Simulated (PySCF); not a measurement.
C4H6FNSi

Input

```
{"job": {"kind": "uv", "xc": "wB97X-D", "basis": "def2-SVPD", "nstates": 8, "ntriplets": 3}, "charge": 0, "multiplicity": 1}
N      3.527310     1.089404     1.388583
C      2.875804     0.543480     0.620820
Si     1.817690    -0.346426    -0.639261
C      0.066347     0.288520    -0.409207
C     -0.970380    -0.460874    -0.059916
C     -2.370068     0.037543     0.112098
F     -2.482575     1.377690    -0.152859
H      2.354033     0.018616    -1.952782
H      1.927955    -1.776930    -0.347328
H     -0.112642     1.343774    -0.580847
H     -0.869945    -1.520906     0.131533
H     -3.054432    -0.480404    -0.572634
H     -2.713487    -0.113000     1.143785
```

Run with:

```sh
OMP_NUM_THREADS=1 python probes_run.py task.json out
```

Geometry: GFN2-xTB.

These are results of wB97X-D/def2-SVPD, SCF density, gas phase (PySCF 2.14.0), not measurements.

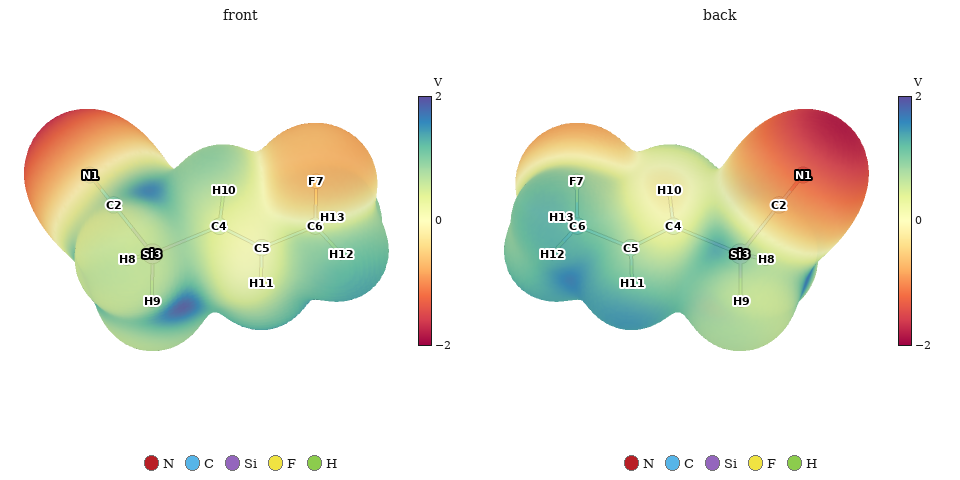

Figure 1. The electrostatic potential painted on the density surface at 0.002 e/bohr³, seen from the front and from behind; the colour scale runs from red (negative) to blue (positive).

Which sites attract a positive test charge, and which a negative one?

A positive charge is drawn to the negative regions and a negative charge to the positive ones. The most negative region (about −1.8 V) lies over N1, the most positive (about +1.8 V) over Si3. N1 is a likely acceptor of a hydrogen bond.

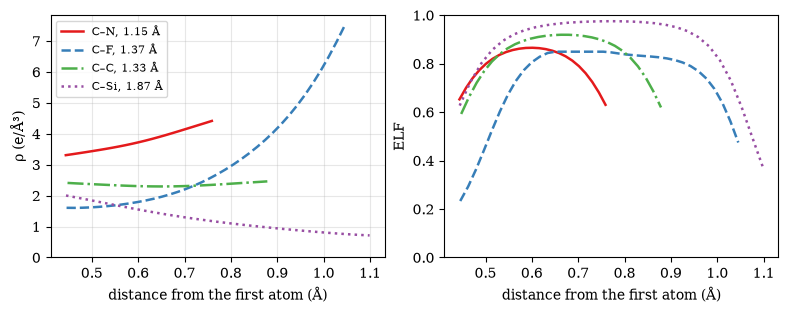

Figure 2. Electron density and electron localisation function along straight lines between neighbouring atoms. The curves leave out the atomic cores.

What can be read from the curves?

C–N (1.15 Å): ρ at the midpoint is about 3.6 e/Å³; the ELF peaks at about 0.85 between the atoms; a multiple bond.
C–F (1.37 Å): ρ is about 2.1 e/Å³ halfway, with its minimum of 1.6 e/Å³ about 0.5 Å from C; the ELF peaks at about 0.85 between the atoms, as expected for a shared but strongly polarised pair.
C–C (1.33 Å): the density is about 2.3 e/Å³ at the midpoint; the ELF peaks at about 0.90 between the atoms: a short, multiple covalent bond.
C–Si (1.87 Å): ρ is about 0.89 e/Å³ halfway; the ELF peaks at about 1 between the atoms (a shared electron pair).

Cost: the TDDFT wB97X-D/def2-SVPD run behind this (13 atoms in its input) took 67 s on one thread of Arm Neoverse N1, with a peak memory of 0.81 GiB. The host was shared with other jobs, which can slow a run.
